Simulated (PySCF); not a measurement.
Input

```
{"job": {"kind": "uv", "xc": "PBE0", "basis": "def2-SVPD", "ip": false, "nstates": 10}, "charge": 0, "multiplicity": 1}
Si     1.083266    -0.502833     0.382592
C      1.557638    -0.682879     2.176791
H      1.723430    -1.744772     2.416934
H      0.759244    -0.315274     2.839518
H      2.482130    -0.130259     2.404105
C      2.456688    -1.036778    -0.756582
H      2.657226    -2.113310    -0.643703
H      3.382009    -0.488536    -0.520367
H      2.207106    -0.840755    -1.809282
O      0.746954     1.078638    -0.039307
C     -0.212216     1.888338     0.615781
C     -1.029573     2.609826    -0.439755
C      0.491163     2.849761     1.558408
H     -0.897392     1.249499     1.210043
H     -0.368494     3.228482    -1.066106
H     -1.787545     3.261382     0.020785
H     -1.542084     1.889537    -1.094196
H      1.058491     2.301645     2.324958
H      1.198298     3.476544     0.993328
H     -0.229923     3.507043     2.067941
O     -0.293268    -1.430383     0.225656
C     -1.329779    -1.363213    -0.729631
C     -2.220202    -2.572857    -0.521003
C     -0.800264    -1.273627    -2.152063
H     -1.929893    -0.452583    -0.531098
H     -1.656169    -3.496883    -0.722890
H     -3.094527    -2.541880    -1.188430
H     -2.572478    -2.609801     0.519824
H     -0.217553    -0.351200    -2.296659
H     -0.154235    -2.137181    -2.376523
H     -1.629477    -1.266401    -2.875608
```

Command:

```sh
OMP_NUM_THREADS=2 python probes_run.py task.json out
```

Geometry: PBE0-D3(BJ)/def2-SVP.

These are results of PBE0/def2-SVPD, SCF density, gas phase (PySCF), not measurements.

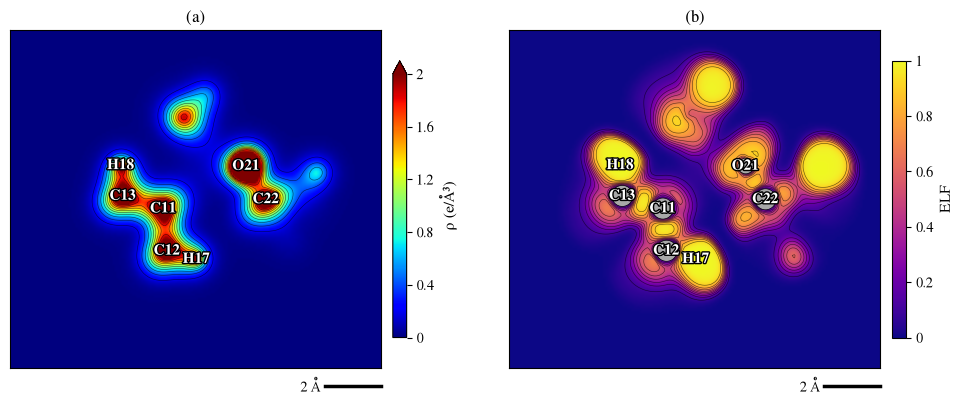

C8H20O2Si (SMILES CC(C)O[Si](C)(C)OC(C)C). (a) total electron density; (b) electron localisation function on the plane of atoms C11, C13 and H18. Grey discs cover the atomic cores in the ELF map.

> What does the map show?

The section cuts through C, H and O sites. C–O (1.41 Å): the density is about 2 e/Å³ at the midpoint, with its minimum of 1.7 e/Å³ about 0.5 Å from C; the ELF peaks at about 0.90 between the atoms: a shared but strongly polarised pair. C–C (1.52 Å): the density is about 1.7 e/Å³ at the midpoint; the ELF peaks at about 0.95 between the atoms: a covalent bond. C–H (1.10 Å): the density is about 1.9 e/Å³ at the midpoint; the ELF climbs to about 1 towards the hydrogen, as it does in any bond to H; an ordinary covalent bond to hydrogen. The ELF also peaks beside O21, away from the bonds: lone-pair regions.

The TDDFT PBE0/def2-SVPD run behind this (31 atoms in its input) needed 1.9 min of wall time on 2 threads of AMD EPYC 7R43, with a peak memory of 2.3 GiB. The host was shared, so the time is rough.
